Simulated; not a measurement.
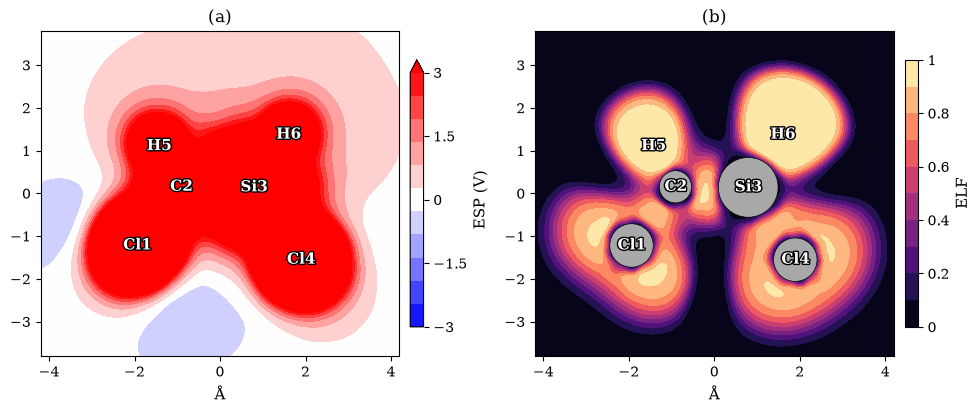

The picture shows: CH2Cl2Si. (a) molecular electrostatic potential; (b) electron localisation function on the molecular plane. Grey discs cover the atomic cores in the ELF map.

Geometry: PBE0-D4/def2-TZVP.

Method: RKS PBE0-D4/def2-TZVPP.

```yaml
atoms:
  - { symbol: Cl, position_ang: [0.7937, -0.4418, -2.1011] }
  - { symbol: C, position_ang: [0.8052, -0.2002, -0.4036] }
  - { symbol: Si, position_ang: [-0.5378, 0.1770, 0.5716] }
  - { symbol: Cl, position_ang: [-2.4100, 0.4042, -0.1499] }
  - { symbol: H, position_ang: [1.7813, -0.3064, 0.0576] }
  - { symbol: H, position_ang: [-0.4323, 0.3671, 2.0254] }
```

Describe what can be read from this map.

The section cuts through Cl, C, Si and H sites. C–Si (1.70 Å): the ELF peaks at about 0.90 between the atoms (a covalent bond). C–Cl (1.71 Å): the ELF peaks at about 0.90 between the atoms: a shared electron pair. Si–Cl (2.02 Å): the ELF peaks at about 0.85 between the atoms (a shared but strongly polarised pair). C–H (1.08 Å): the ELF climbs to about 1 towards the hydrogen, as it does in any bond to H: a covalent bond by its length. Si–H (1.47 Å): the ELF climbs to about 1 towards the hydrogen. The ELF also peaks beside Cl4 and Cl1, away from the bonds: lone-pair regions. Outside the dense part of the molecule the potential is most negative (−0.6 V) near Cl1.

Time and hardware: the PBE0-D4/def2-TZVPP run behind this (6 atoms in its input) took 3.2 s of wall time on 2 threads of Intel Xeon Platinum 8259CL. The command was `dft run in.yaml --threads 2 --pin off --events-out ev --progress --plain --max-ram 4352MiB`. The host was shared, so the time is rough. The program was a development build.
